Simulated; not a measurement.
# What relaxation does to 85GeO₂–15Li₂O (mol %) glass

An 85GeO₂–15Li₂O (mol %) glass at 3.53 g/cm³. 78 atoms were melted at 4000 K with the pair potential of Pedone and co-workers (2006) and cooled to 300 K at 10 K/ps. After that the atoms were relaxed with PBEsol in the fixed cell. At this density PBEsol finds a pressure of −4.4 GPa: the cell would rather shrink. The plots compare the cell that the potential left with the relaxed one, as smoothed shares.

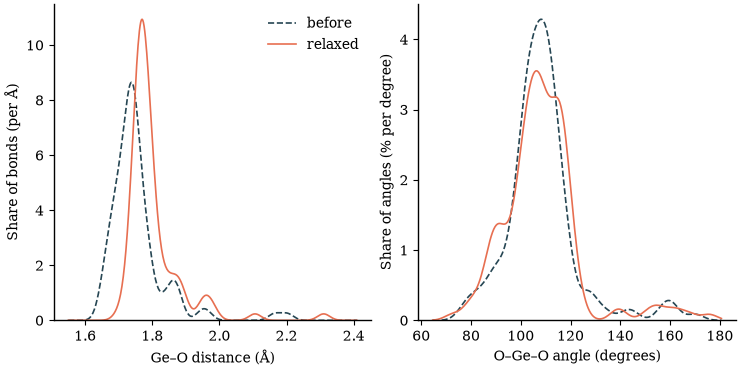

The mean Ge–O bond goes from 1.756 to 1.802 Å, and its spread from 0.087 to 0.083 Å. The O–Ge–O angles average 108.6° before and 108.5° after, with standard deviations of 14.6° and 15.9°. The relaxation frees 111 meV per atom; the start was a snapshot at 300 K, so about 39 meV of it is heat, and part of the first spread is thermal motion. One of the 22 Ge atoms ends with another number of O neighbours.

Values given without a source come from calculations.

Wall times of the underlying runs (PBEsol, Li4Ge11O24, 78 atoms, k-mesh 1×1×1, cutoff 420 eV), all on 4 threads of Intel Xeon Platinum 8488C (Sapphire Rapids), shared host:

| run | wall time |
| --- | --- |
| SCF | 6.2 s |
| relaxation of atoms | 3 min |
